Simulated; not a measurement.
## SiGe (model cell, started as layered BN type), mode at Γ of 109.7i cm⁻¹, pattern of space group no. 186: energy from the parent against largest atomic shift, fitted and tested on a withheld row

System: SiGe (model cell, started as layered BN type), mode at Γ of 109.7i cm⁻¹, pattern of space group no. 186, 2 Ge and 2 Si in the cell. Cell as run: a = 4.217, b = 4.217, c = 5.416 Å, angles 90.0, 90.0, 120.0°, 4 atoms. From the study “What SiGe (model cell, started as layered BN type) distorts into”.

Method: DFT r2SCAN, scalar-relativistic, plane waves, PAW. Settings shared by all rows: cutoff 500 eV. Each path keeps the symmetry of its pattern, so a lower phase may lie along a pattern not tried. A phonon run warned that its eigensolver left some bands unconverged in a pass. The starting cell was built on a prototype and not taken from a measurement, so the phase need not exist.

Computed values, one withheld:

```
largest atomic shift (Å)  energy from the parent (meV/atom)
                       0                               0.00
                    0.04                              -0.65
                    0.08                              -2.68
                    0.14                                  ?
                    0.22                              -7.62
                    0.32                              15.98
```

Q: What energy from the parent should the row at largest atomic shift = 0.14 Å hold? Fit a suitable law to the other rows.

**Law.** Measured from the parent, where it is zero, the energy is expanded in even powers of the amplitude, as for a mode whose two signs are alike. In symbols, E = c2 u² + c4 u⁴ + c6 u⁶, with energy from the parent in meV/atom.

**Fit.** Least squares on 4 rows gives c2 = -456.321, c4 = 6349.72 and c6 = -3608.19.

```
largest atomic shift (Å)  computed     fit  computed − fit
                    0.04     -0.65  -0.714           0.064
                    0.08     -2.68  -2.661          -0.019
                    0.22     -7.62  -7.620           0.000
                    0.32     15.98  15.980           0.000
```

The quadratic term is negative, so the parent is unstable along this mode; the fit's minimum lies at u = 0.193 Å, 8.37 meV/atom down.

**Prediction.** At largest atomic shift = 0.14 Å the law predicts -6.532 meV/atom. The computed value is -7.34 meV/atom, 0.808 below the prediction (12.4 % of it). The row lies between fitted rows, so this is an interpolation.

So the prediction fails: the law follows the fitted rows but not this one.

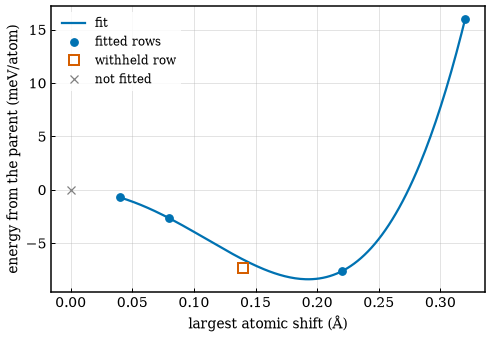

The rows, the fitted law and the withheld row.

Wall times in the study that this comes from, which may hold more runs than are used here (r2SCAN, SiGe, 4 atoms, cutoff 500 eV), all on 4 threads of Arm Neoverse V2, shared host:

| run | k-mesh | q-mesh | runs | wall time |
| --- | --- | --- | --- | --- |
| SCF | 6×6×4 | – | 1 | 1.4 s |
| cell relaxation | 6×6×4 | – | 1 | 10 s |
| cell relaxation | 12×12×8 | – | 2 | 17 to 35 s each |
| DFPT phonons | 12×12×8 | – | 1 | 3.9 min |
| DFPT phonons | 12×12×8 | 2×2×1 | 1 | 10 min |
| SCF | 12×12×8 | – | 6 | 4.6 to 8.1 s each |

[Logs are printed without paths, hosts, clocks, repeated set-up lines and the standing remarks that a program may print on its own settings, such as how far it seeks lower states.]

[Hosts, paths, dates, database ids (printed as entryN), source tags and the programs' standing remarks are cut or masked in the printed files.]
